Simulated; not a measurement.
```xyz
9

Al   -0.0942    0.8063   -0.3271
H    -0.1659   -0.3337    1.7296
C     1.6460    0.1258   -0.8716
H     1.7011   -0.9768   -0.7652
H     1.8239    0.3658   -1.9414
H     2.4692    0.5851   -0.2878
Cl   -1.8621   -0.3232   -0.6694
Br   -0.3704    2.9655    0.3442
H     0.2420    0.2893    1.9425
```

These are results of an electronic-structure code, RKS PBE/def2-SVP, not measurements.

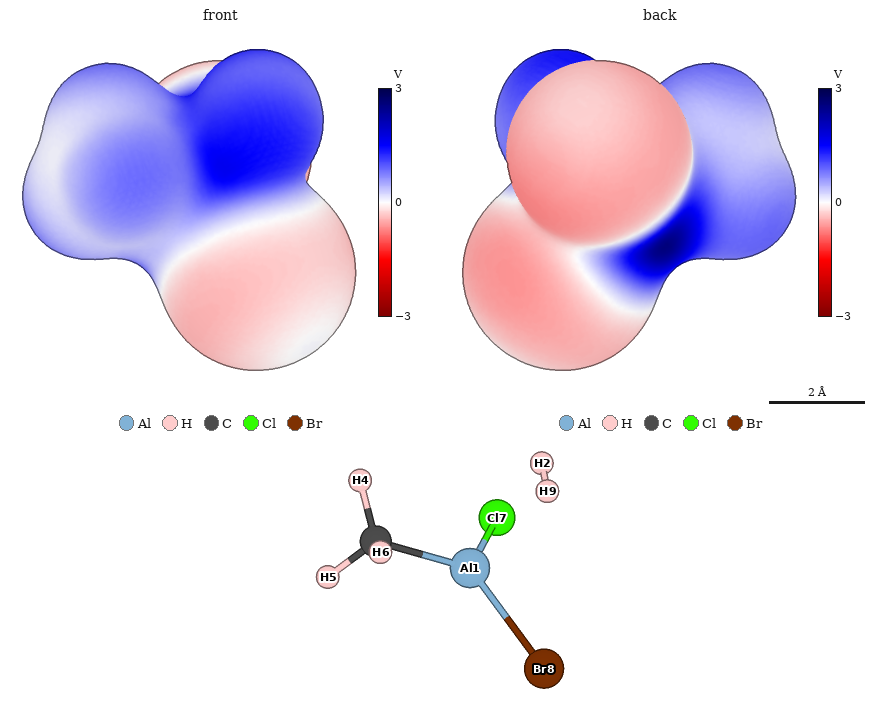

CH3AlBrCl···H2. The molecular electrostatic potential painted on the density surface at 0.002 e/bohr³, seen from the front and from behind; red is negative and blue positive. The bare structure is drawn below in the same view.

### Where is the surface potential most negative and most positive?

The most negative region (about −0.7 V) lies over Cl7, the most positive (about +2.3 V) over Al1.

The PBE/def2-SVP relaxation behind this (9 atoms in its input) took 27 s (wall time) on 2 threads of Arm Neoverse V2, with a peak memory of 0.16 GiB. The host was shared, and the program was a development build.
